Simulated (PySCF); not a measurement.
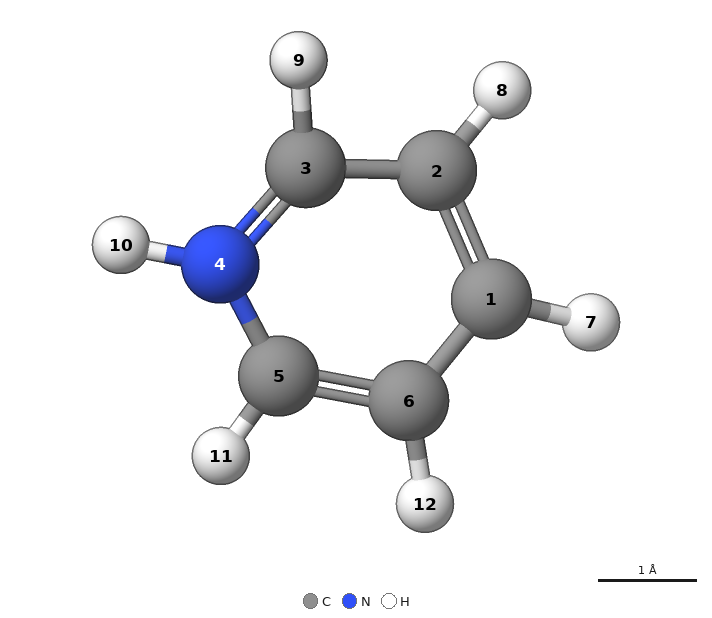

Atoms carry their numbers in the input. State: charge +1, singlet. Geometry: a distorted geometry made from a computed GFN2-xTB structure, not a minimum.

Describe the coordination of atom 5.

Answer. C5 has 3 neighbours (N4 at 1.32, C6 at 1.36, H11 at 1.01 Å); the arrangement is trigonal planar.

What is the geometry at C2?

Answer. C2 has 3 neighbours (C1 at 1.44, C3 at 1.39, H8 at 1.08 Å); the arrangement is trigonal planar.

What is the geometry at C3?

Answer. C3 has 3 neighbours (C2 at 1.39, N4 at 1.33, H9 at 1.16 Å); the arrangement is trigonal planar.

How are the neighbours of atom 4 arranged?

Answer. N4 has 3 neighbours (C3 at 1.33, C5 at 1.32, H10 at 1.04 Å); the arrangement is trigonal planar.

What is the dihedral angle C1–C2–C3–N4?

Answer. 13° in size, that is syn (eclipsed).

The PBE0/pcSseg-1 NMR shielding run behind this (12 atoms in its input) took 10 s (wall time) on one thread (processor not recorded).
